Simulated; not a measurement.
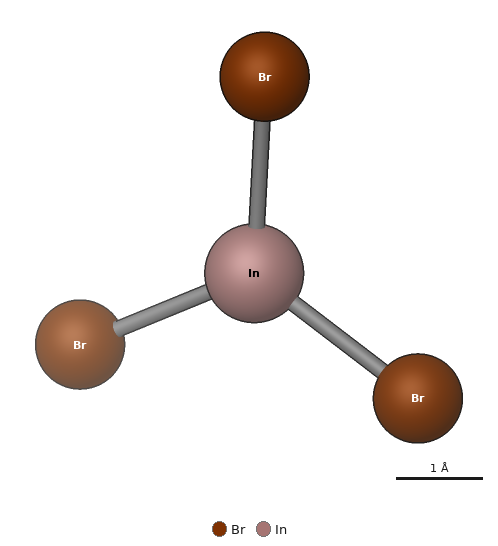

The input geometry (ball-and-stick view, seen at a tilt). Sticks mark near contacts. Bond lengths as drawn: Br–In 2.44 Å.

# Single-point calculation, with input and output: InBr3

- system: InBr3, multiplicity 3
- method: CCSD(T)/3-21G, UHF

The run did not end well. The geometry is that of the parent species in another charge or spin state. The geometry comes from this level: PBE0-D4/def2-TZVP.

Input:
```yaml
crystal:
  periodic: [false, false, false]
  atoms:
    - {symbol: Br, position_ang: [1.641360, -0.092310, 1.799350]}
    - {symbol: In, position_ang: [-0.000040, -0.000010, -0.000050]}
    - {symbol: Br, position_ang: [-1.193050, -2.018380, -0.665900]}
    - {symbol: Br, position_ang: [-0.448270, 2.110700, -1.133410]}
basis:
  gaussian:
    orbitals: 3-21G.json
scf:
  omitted_lower_state_checks: [cluster_reference, increment]
correlation:
  method: ccsd_t
  frozen_orbitals: {Br: 9, In: 18}
magnetization:
  spin_polarized: true
  initial_magnetization: 2
```

Hardware: 1 thread of Arm Neoverse V1, 24 GiB of memory available, shared host.

Launch command:
```bash
dft run molecule.yaml --threads 1 --pin off --max-ram 3480MiB --events-out events.jsonl --progress --plain --runs-dir runs
```

What the program printed:
```
Functional definition: HF
  name "HF"
  exchange = exact_x
  correlation = 0
these checks for a lower state are left out or cut short: cluster_reference, increment
980 factors; integrals over basis functions are off by at most 3.8e-4 eV
mean field evaluation 1: about -364501.9126 eV, gradient 8.5e0 eV
mean field evaluation 2: about -364501.9414 eV, gradient 8.5e0 eV
mean field evaluation 4: about -364502.4589 eV, gradient 5.4e-1 eV
mean field evaluation 8: about -364502.4671 eV, gradient 7.3e-2 eV
mean field evaluation 16: about -364503.3591 eV, gradient 6.8e-3 eV
mean field evaluation 32: about -364503.2559 eV, gradient 9.2e-1 eV
mean field evaluation 64: about -364503.3591 eV, gradient 1.2e-2 eV
mean field evaluation 96: about -364502.1596 eV, gradient 9.7e-1 eV
mean field evaluation 128: about -364503.2712 eV, gradient 1.2e0 eV
```

Outcome:

```tsv
quantity	value
outcome	stopped at the time limit
wall time	2.2 min
peak memory	0.6 GiB
```

What went wrong:

The run was cut off by its time limit, so the output is incomplete.
